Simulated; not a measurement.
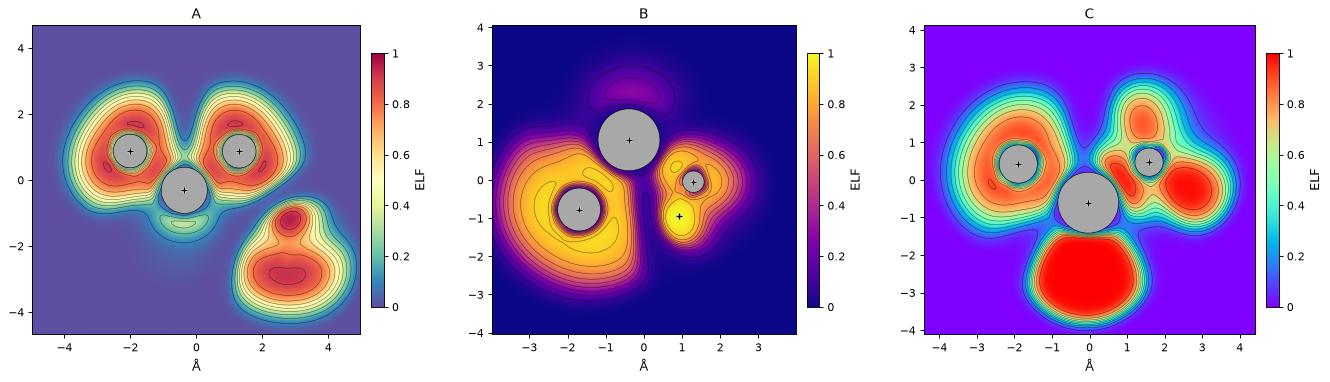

The ELF of 3 systems, each on a plane through atoms (crosses mark nuclei in the plane; grey discs cover the cores).

Level of theory: RKS PBE0-D4/def2-TZVPP.

System 1: CH4AlCl···SiH4, the plane of atoms C3, Al1 and Cl4. The product side of a reaction path; geometry: PBE0-D4/def2-TZVP.

```yaml
atoms:
  - { symbol: Al, position_ang: [-1.1999, 0.3818, 0.5152] }
  - { symbol: Si, position_ang: [1.8245, -0.6717, 0.6950] }
  - { symbol: C, position_ang: [-1.3311, 0.3946, -1.4244] }
  - { symbol: Cl, position_ang: [-0.2087, 2.0225, 1.4415] }
  - { symbol: H, position_ang: [0.3388, -0.9471, 0.6719] }
  - { symbol: H, position_ang: [-2.0645, -0.5269, 1.4780] }
  - { symbol: H, position_ang: [2.1225, 0.3819, -0.2969] }
  - { symbol: H, position_ang: [2.1883, -0.2868, 2.0735] }
  - { symbol: H, position_ang: [2.4436, -1.9622, 0.3058] }
  - { symbol: H, position_ang: [-2.1923, 0.9942, -1.7388] }
  - { symbol: H, position_ang: [-0.4458, 0.8317, -1.8930] }
  - { symbol: H, position_ang: [-1.4753, -0.6120, -1.8277] }
```

System 2: AlH5OS, the plane of atoms Al1, O6 and H5. The reactant side of a reaction path; geometry: PBE0-D4/def2-TZVP.

```yaml
atoms:
  - { symbol: Al, position_ang: [-0.7157, -0.0256, -0.4689] }
  - { symbol: S, position_ang: [0.7490, 1.6619, -0.6967] }
  - { symbol: H, position_ang: [-0.6903, -1.1341, -1.5998] }
  - { symbol: H, position_ang: [-2.0343, 0.3684, 0.3297] }
  - { symbol: H, position_ang: [1.0396, -0.1860, 1.1384] }
  - { symbol: O, position_ang: [0.3247, -0.8402, 1.0494] }
  - { symbol: H, position_ang: [1.4736, 1.0393, -1.6413] }
  - { symbol: H, position_ang: [-0.1466, -0.8838, 1.8894] }
```

System 3: Cl3HSi···HCl, the plane of atoms Cl4, Si1 and Cl5. The product side of a reaction path; geometry: PBE0-D4/def2-TZVP.

```xyz
7

Si    0.7210    0.6684    0.1613
Cl   -1.5193   -2.3359   -0.9422
Cl    0.0521    1.3991   -1.6050
Cl   -0.8532    0.5032    1.4538
Cl    2.0833    1.9398    0.9610
H    -1.8082   -1.5192    0.0030
H     1.3243   -0.6553   -0.0318
```

**Match each panel to its system.**

Panel A is system 3, Cl3HSi···HCl: the plane holds Si and Cl. Si–Cl (2.04 Å): the ELF peaks at about 0.85 between the atoms; a polar covalent bond. Panel B is system 2, AlH5OS: the plane holds Al, S, H and O. Al–O (2.01 Å): the ELF peaks at about 0.90 in the valence shell of O, 0.6 Å from its nucleus, and is about 0.55 at the midpoint. Panel C is system 1, CH4AlCl···SiH4: the plane holds Al, C and Cl. C–Al (1.94 Å): the ELF peaks at about 0.95 between the atoms (a shared but strongly polarised pair).

Time and hardware: 3 timed runs behind this (PBE0-D4/def2-TZVPP; inputs of 7 to 12 atoms) took 2.8 to 3.6 s of wall time each, on 2 to 4 threads of Arm Neoverse V2. Launch command of the longest: `dft run in.yaml --threads 4 --pin off --events-out ev --progress --plain --max-ram 9574MiB`. The hosts were shared with other jobs. The program was a development build.
